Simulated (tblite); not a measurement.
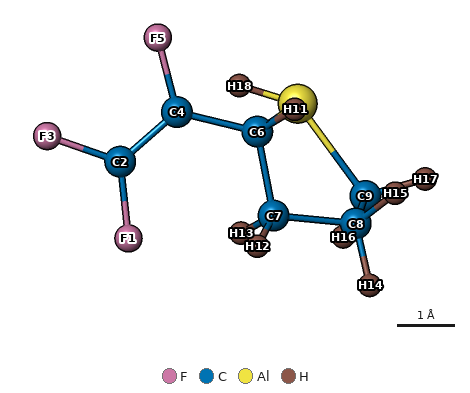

The input geometry (ball-and-stick view, seen at a tilt; atoms are numbered from 1 in the order of the input). Sticks mark near contacts. Bond lengths as drawn: Al–C 2.02 Å, Al–H 1.61 Å, C–C 1.33 to 1.53 Å, C–F 1.36 to 1.37 Å and C–H 1.09 to 1.14 Å.

**C6H8AlF3: geometry relaxation (part 1 of 2)**

System: C6H8AlF3.
Method: GFN2-xTB geometry optimisation, gas phase (tblite 0.8.0).

It belongs to a series of runs on one base structure; here: H on C replaced by CF=CF2.

Input file:
```
{"job": {"kind": "relax", "xc": "GFN2-xTB", "basis": "xTB"}, "charge": 0, "multiplicity": 1}
F      2.265600    -1.373300     0.663700
C      2.655600    -0.171100     0.153300
F      3.975300     0.155300     0.334000
C      1.853600     0.674200    -0.480700
F      2.416200     1.833500    -0.911800
C      0.426000     0.453800    -0.734900
C     -0.123000    -0.853600    -0.210800
C     -1.612800    -0.811000    -0.378100
C     -2.181600     0.182400     0.630000
Al    -0.773700     1.609300     0.403600
H      0.150100     0.529400    -1.803800
H      0.362200    -1.697200    -0.695800
H      0.043100    -0.799400     0.914700
H     -2.000800    -1.829600    -0.132500
H     -1.936700    -0.561900    -1.413000
H     -2.186400    -0.213300     1.661800
H     -3.163600     0.541500     0.272500
H     -0.178000     2.337300     1.715900
```

The first line tells a small driver script what to run in tblite; the rest is the geometry in Å.

Machine: 1 CPU thread, shared host.

Launch command:
```bash
OMP_NUM_THREADS=1 python <driver script> task.json out
```

Output:
```
step      E/eV     max force
  0    -873.45109    1.749
  1    -873.67971    1.387
  2    -873.85079    1.206
  3    -873.95700    0.951
  4    -874.01898    0.676
  5    -874.05116    0.511
  6    -874.08485    0.412
  7    -874.10737    0.364
  8    -874.12246    0.244
  9    -874.13226    0.219
 10    -874.14177    0.288
 11    -874.15218    0.305
 12    -874.16266    0.254
 13    -874.17172    0.243
 14    -874.18010    0.258
 15    -874.18961    0.275
 16    -874.20035    0.255
 17    -874.20961    0.208
 18    -874.21576    0.156
 19    -874.22072    0.175
 20    -874.22673    0.215
 21    -874.23424    0.209
 22    -874.24147    0.215
 23    -874.24661    0.171
 24    -874.24999    0.128
 25    -874.25249    0.124
 26    -874.25460    0.106
 27    -874.25619    0.090
 28    -874.25731    0.092
 29    -874.25828    0.087
 30    -874.25927    0.074
 31    -874.26023    0.069
 32    -874.26100    0.080
 33    -874.26157    0.057
 34    -874.26207    0.067
 35    -874.26266    0.071
 36    -874.26345    0.086
 37    -874.26444    0.093
 38    -874.26557    0.081
 39    -874.26678    0.087
 40    -874.26810    0.090
 41    -874.26952    0.096
 42    -874.27098    0.087
 43    -874.27230    0.094
 44    -874.27345    0.080
 45    -874.27454    0.098
 46    -874.27579    0.094
 47    -874.27704    0.078
 48    -874.27818    0.078
 49    -874.27910    0.066
 50    -874.27991    0.069
 51    -874.28060    0.064
 52    -874.28123    0.056
 53    -874.28176    0.048
 54    -874.28219    0.046
 55    -874.28250    0.036
 56    -874.28273    0.040
 57    -874.28291    0.037
 58    -874.28312    0.044
 59    -874.28335    0.047
 60    -874.28361    0.036
 61    -874.28387    0.045
 62    -874.28411    0.033
 63    -874.28430    0.027
 64    -874.28443    0.026
 65    -874.28453    0.027
 66    -874.28461    0.022
 67    -874.28470    0.021
 68    -874.28478    0.022
 69    -874.28489    0.027
 70    -874.28503    0.037
 71    -874.28522    0.035
 72    -874.28542    0.030
 73    -874.28559    0.031
 74    -874.28574    0.029
 75    -874.28593    0.032
 76    -874.28621    0.043
 77    -874.28654    0.047
 78    -874.28685    0.050
 79    -874.28709    0.042
 80    -874.28731    0.033
 81    -874.28754    0.034
 82    -874.28781    0.051
 83    -874.28811    0.071
 84    -874.28850    0.076
 85    -874.28900    0.063
 86    -874.28960    0.063
 87    -874.29012    0.054
 88    -874.29059    0.046
 89    -874.29103    0.056
 90    -874.29155    0.061
 91    -874.29207    0.055
 92    -874.29273    0.056
 93    -874.29344    0.059
 94    -874.29423    0.082
 95    -874.29536    0.111
 96    -874.29598    0.176
 97    -874.29724    0.122
 98    -874.29928    0.101
 99    -874.30158    0.144
100    -874.30511    0.255
101    -874.30915    0.252
102    -874.31388    0.421
103    -874.32087    0.527
104    -874.33504    0.403
105    -874.35439    0.571
106    -874.38521    0.631
107    -874.40945    0.870
108    -874.19466    3.855
109    -874.45194    0.460
110    -874.45602    1.004
111    -874.48508    0.492
112    -874.50531    0.517
113    -874.52422    0.427
114    -874.54954    0.284
115    -874.56079    0.317
116    -874.56201    0.637
117    -874.57900    0.266
118    -874.58402    0.216
119    -874.59039    0.232
120    -874.59908    0.189
121    -874.60660    0.175
122    -874.61317    0.191
123    -874.61656    0.117
124    -874.61890    0.103
125    -874.62080    0.108
126    -874.62276    0.136
127    -874.62490    0.132
128    -874.62704    0.133
129    -874.62871    0.084
130    -874.62998    0.091
131    -874.63130    0.093
132    -874.63276    0.105
133    -874.63424    0.096
134    -874.63536    0.067
135    -874.63628    0.074
136    -874.63682    0.046
137    -874.63709    0.042
138    -874.63729    0.040
139    -874.63752    0.047
140    -874.63780    0.046
141    -874.63801    0.034
142    -874.63817    0.038
143    -874.63833    0.034
144    -874.63853    0.035
145    -874.63875    0.039
146    -874.63898    0.045
147    -874.63921    0.044
148    -874.63948    0.047
149    -874.63983    0.053
150    -874.64023    0.044
151    -874.64059    0.036
152    -874.64087    0.033
153    -874.64110    0.036
154    -874.64130    0.030
155    -874.64146    0.035
156    -874.64159    0.038
157    -874.64170    0.033
158    -874.64183    0.023
159    -874.64198    0.028
160    -874.64211    0.026
161    -874.64221    0.026
162    -874.64228    0.018
163    -874.64233    0.011
164    -874.64236    0.017
165    -874.64239    0.018
166    -874.64241    0.013
167    -874.64243    0.010
168    -874.64245    0.009
```

Trajectory as extended XYZ (Å, eV, eV/Å), 12 of the 169 frames kept, from step=0 to step=168:
```
18
Properties=species:S:1:pos:R:3:forces:R:3 step=0 energy=-873.45109
F     2.2656   -1.3733    0.6637    1.1450   1.0240  -0.2610
C     2.6556   -0.1711    0.1533    0.9910  -0.2070   0.3360
F     3.9753    0.1553    0.3340   -1.0970  -0.8470   0.2440
C     1.8536    0.6742   -0.4807   -0.2280  -0.1310  -0.3680
F     2.4162    1.8335   -0.9118   -0.3700  -0.2520  -0.0110
C     0.4260    0.4538   -0.7349    0.0690   1.1000  -0.7700
C    -0.1230   -0.8536   -0.2108    0.4890   0.5910   1.2040
C    -1.6128   -0.8110   -0.3781   -1.1700  -1.2940   0.1280
C    -2.1816    0.1824    0.6300   -0.2350   1.2690  -0.5300
Al   -0.7737    1.6093    0.4036    0.3010  -0.3900   1.6130
H     0.1501    0.5294   -1.8038    0.5530   0.0060  -0.0800
H     0.3622   -1.6972   -0.6958   -0.1330  -0.1860   0.2440
H     0.0431   -0.7994    0.9147    0.0270  -0.7680  -1.2180
H    -2.0008   -1.8296   -0.1325    0.0200   0.5120  -0.3690
H    -1.9367   -0.5619   -1.4130    0.3310  -0.1380   0.5290
H    -2.1864   -0.2133    1.6618   -0.3930   0.1470  -0.5840
H    -3.1636    0.5415    0.2725   -0.1110  -0.5530   0.6440
H    -0.1780    2.3373    1.7159   -0.1890   0.1190  -0.7520
18
Properties=species:S:1:pos:R:3:forces:R:3 step=15 energy=-874.18961
F     2.4616   -1.3347    0.6584    0.1430   0.1010   0.0540
C     2.7701   -0.1334    0.1489   -0.0280  -0.0370   0.0430
F     4.0541    0.1561    0.3880   -0.1710  -0.0700  -0.1000
C     1.8969    0.6481   -0.4829    0.0650   0.0100   0.0960
F     2.3922    1.8059   -0.9930   -0.0890  -0.0430   0.0510
C     0.4400    0.4832   -0.6899    0.2530  -0.0150  -0.1060
C    -0.1508   -0.8621   -0.2305    0.0940   0.0200   0.1050
C    -1.6750   -0.8202   -0.3501   -0.1080  -0.0700  -0.0400
C    -2.2650    0.2369    0.6121   -0.0460  -0.0030   0.0250
Al   -0.7290    1.5000    0.6275    0.0370   0.0600   0.0270
H     0.2862    0.6053   -1.7679   -0.1590   0.0610  -0.0990
H     0.2543   -1.7225   -0.7645    0.0480   0.0380  -0.0760
H     0.0910   -0.9707    0.8302    0.0210  -0.2220   0.1140
H    -2.0877   -1.8047   -0.1286    0.0120  -0.0970   0.0270
H    -1.9391   -0.5949   -1.3833   -0.0330   0.1200  -0.0560
H    -2.3699   -0.2183    1.6065    0.0340  -0.0480   0.0790
H    -3.2883    0.4792    0.3183    0.0040   0.1510  -0.0720
H    -0.1504    2.5531    1.5891   -0.0780   0.0440  -0.0730
18
Properties=species:S:1:pos:R:3:forces:R:3 step=31 energy=-874.26023
F     2.5766   -1.3091    0.7685   -0.0230   0.0280  -0.0130
C     2.8204   -0.1390    0.1670    0.0080   0.0030   0.0150
F     4.1105    0.1835    0.2935   -0.0230  -0.0290  -0.0020
C     1.9049    0.6134   -0.4372    0.0320  -0.0160  -0.0160
F     2.3573    1.7734   -0.9803    0.0060  -0.0150  -0.0070
C     0.4502    0.4422   -0.5995    0.0590  -0.0300  -0.0120
C    -0.1493   -0.9325   -0.2501   -0.0100   0.0110   0.0100
C    -1.6831   -0.8288   -0.3401   -0.0130   0.0050   0.0160
C    -2.2424    0.2239    0.6562   -0.0220  -0.0380  -0.0300
Al   -0.7173    1.5045    0.6808   -0.0640  -0.0120  -0.0230
H     0.2352    0.6544   -1.6587    0.0090   0.0240   0.0160
H     0.2122   -1.7171   -0.9201    0.0020   0.0200   0.0210
H     0.1256   -1.2086    0.7733   -0.0230  -0.0160  -0.0350
H    -2.1243   -1.8117   -0.1547    0.0240   0.0420  -0.0020
H    -1.9436   -0.5414   -1.3631   -0.0030   0.0100   0.0580
H    -2.4578   -0.2549    1.6209    0.0480  -0.0090  -0.0280
H    -3.2103    0.5918    0.2970    0.0110  -0.0190   0.0220
H    -0.2735    2.7624    1.4349   -0.0170   0.0410   0.0110
18
Properties=species:S:1:pos:R:3:forces:R:3 step=46 energy=-874.27579
F     2.5238   -1.2916    0.8397    0.0060  -0.0450   0.0460
C     2.8323   -0.1699    0.1806   -0.0240  -0.0240   0.0350
F     4.1413    0.0714    0.2761   -0.0240   0.0230  -0.0330
C     1.9389    0.6007   -0.4325   -0.0080  -0.0340  -0.0480
F     2.4206    1.7110   -1.0441    0.0180   0.0280  -0.0080
C     0.4759    0.4638   -0.5530   -0.0590   0.0660   0.0330
C    -0.1409   -0.9189   -0.2659   -0.0600  -0.0160   0.0180
C    -1.6729   -0.8101   -0.3526   -0.0610  -0.0130  -0.0080
C    -2.2300    0.2055    0.6769    0.0010  -0.0230  -0.0040
Al   -0.7616    1.5446    0.6645    0.0190  -0.0240  -0.0320
H     0.2354    0.7183   -1.5996    0.0530   0.0240  -0.0040
H     0.2164   -1.6690   -0.9740    0.0240  -0.0150  -0.0260
H     0.1159   -1.2633    0.7379    0.0590   0.0460   0.0310
H    -2.1112   -1.7986   -0.1964    0.0150   0.0010   0.0080
H    -1.9461   -0.4941   -1.3627    0.0200   0.0440  -0.0010
H    -2.3354   -0.2877    1.6520   -0.0070  -0.0410   0.0040
H    -3.2429    0.5077    0.3930    0.0110  -0.0080   0.0070
H    -0.4682    2.8864    1.3486    0.0180   0.0110  -0.0170
18
Properties=species:S:1:pos:R:3:forces:R:3 step=61 energy=-874.28387
F     2.4951   -1.2832    0.9121   -0.0180   0.0150  -0.0040
C     2.8137   -0.1963    0.2009    0.0060   0.0120   0.0080
F     4.1312    0.0110    0.2487    0.0100   0.0050   0.0100
C     1.9422    0.5876   -0.4284   -0.0070  -0.0020  -0.0090
F     2.4680    1.6597   -1.0724    0.0050  -0.0010  -0.0060
C     0.4756    0.4946   -0.5494   -0.0170  -0.0100  -0.0010
C    -0.1399   -0.8936   -0.2787    0.0050  -0.0200   0.0190
C    -1.6714   -0.7963   -0.3610    0.0120  -0.0170  -0.0030
C    -2.2244    0.1733    0.7122    0.0100  -0.0120  -0.0170
Al   -0.7908    1.5512    0.6570    0.0310   0.0300   0.0120
H     0.2554    0.7636   -1.5967    0.0070   0.0060  -0.0100
H     0.2294   -1.6383   -0.9882   -0.0080   0.0140  -0.0160
H     0.1272   -1.2327    0.7246    0.0010  -0.0060   0.0220
H    -2.0984   -1.7939   -0.2381   -0.0130  -0.0010  -0.0250
H    -1.9451   -0.4382   -1.3577   -0.0070   0.0040   0.0160
H    -2.2842   -0.3555    1.6730   -0.0120   0.0040  -0.0070
H    -3.2522    0.4542    0.4635   -0.0080   0.0040   0.0260
H    -0.5401    2.9392    1.2668    0.0020  -0.0230  -0.0140
18
Properties=species:S:1:pos:R:3:forces:R:3 step=76 energy=-874.28621
F     2.4684   -1.2437    0.9626    0.0010   0.0180   0.0110
C     2.8063   -0.1809    0.2232   -0.0030   0.0040   0.0040
F     4.1251    0.0152    0.2815   -0.0080   0.0120  -0.0100
C     1.9421    0.5840   -0.4390    0.0030  -0.0050   0.0000
F     2.4705    1.6335   -1.1175    0.0020  -0.0210   0.0170
C     0.4746    0.4881   -0.5558    0.0210   0.0060   0.0020
C    -0.1427   -0.9017   -0.2898    0.0240   0.0310  -0.0180
C    -1.6728   -0.7873   -0.3685    0.0120   0.0020   0.0090
C    -2.2107    0.1545    0.7358   -0.0010   0.0270   0.0280
Al   -0.7840    1.5397    0.6633    0.0210  -0.0150  -0.0300
H     0.2544    0.7652   -1.6012   -0.0050  -0.0170   0.0080
H     0.2220   -1.6390   -1.0097   -0.0220   0.0040   0.0040
H     0.1271   -1.2493    0.7106   -0.0180  -0.0010  -0.0190
H    -2.1140   -1.7814   -0.2837   -0.0200  -0.0330   0.0000
H    -1.9401   -0.3883   -1.3511   -0.0170  -0.0040  -0.0040
H    -2.2578   -0.3930    1.6869    0.0060  -0.0060  -0.0230
H    -3.2417    0.4477    0.5141   -0.0020  -0.0180  -0.0030
H    -0.5355    2.9431    1.2266    0.0060   0.0170   0.0240
```

Time and hardware: the GFN2-xTB geometry optimisation behind this (18 atoms in its input) needed 2.6 s of wall time on one thread of Arm Neoverse N1, with a peak memory of 0.18 GiB. The machine was shared, so the time is rough.
